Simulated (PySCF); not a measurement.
```xyz
11
charge 0, multiplicity 1
Cl    2.0529   -2.2790   -0.1922
B     1.5820   -0.6763   -0.4378
Cl    2.6187    0.1949   -1.4942
C     0.2789    0.1152   -0.0284
C    -0.6066   -0.4173    0.8762
C    -1.4207    0.4734    1.5481
S    -1.1683    2.0389    0.9469
C    -0.0111    1.4862   -0.0942
H    -0.7204   -1.3967    1.2176
H    -2.1271    0.4092    2.4135
H     0.6556    2.1762   -0.6482
```

Geometry: a frame of a GFN2-xTB molecular-dynamics simulation, not a minimum.

What structure does this define?

The molecule is C4H3BCl2S. As SMILES it reads `ClB(Cl)c1ccsc1`. Independent rings (smallest set): 1 of 5 members, 1 of them aromatic. Coordination, clear cases only: 1 B trigonal planar; 3 C trigonal planar; 1 S bent.

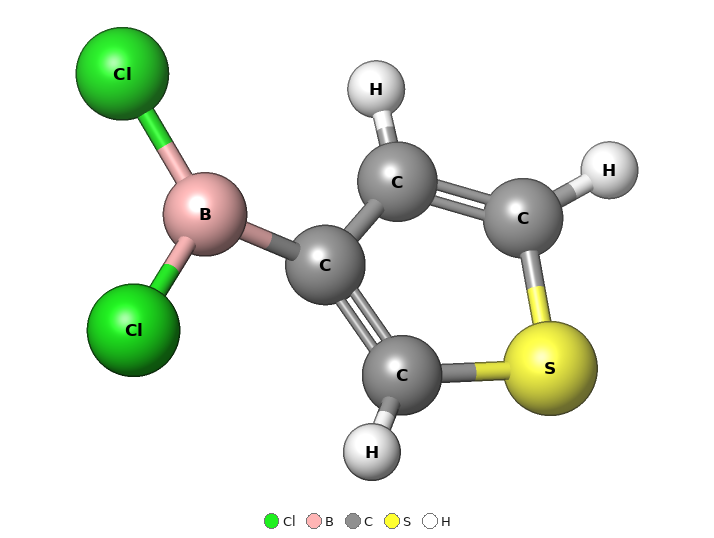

Time and hardware: the PBE0/pcSseg-1 NMR shielding run behind this (11 atoms in its input) needed 70 s of wall time on one thread (processor not recorded).
